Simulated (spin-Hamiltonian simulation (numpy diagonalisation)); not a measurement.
# Trapped hydrogen: spin levels against field

Levels of a spin Hamiltonian for a trapped hydrogen atom with the field along z. Spin S = 1/2; g = 2.0034; A(¹H) = 1347 MHz.

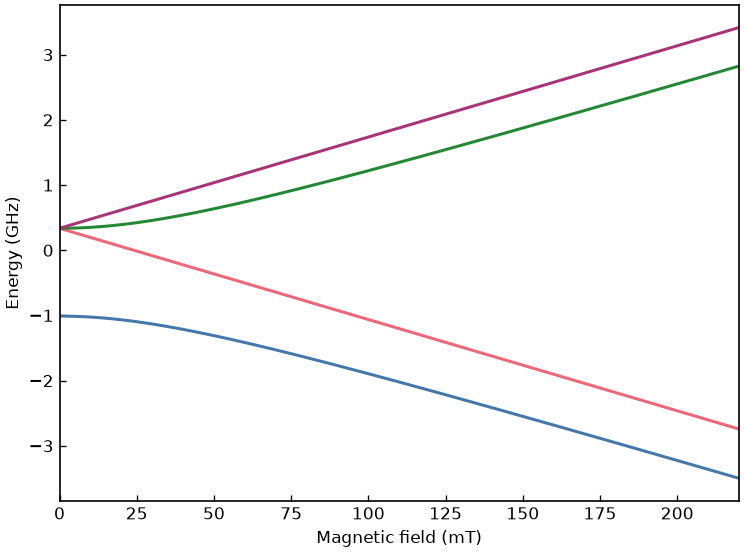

The diagram has 4 levels: 2S + 1 = 2 for the electron spin times 2I + 1 = 2 for the ¹H nucleus. At zero field they fall into two groups, 1350 MHz apart. The splitting comes from the hyperfine coupling alone. Towards strong fields the slopes approach ±g μ_B/2h = ±14.0 GHz/T.

Values given without a source come from calculations.
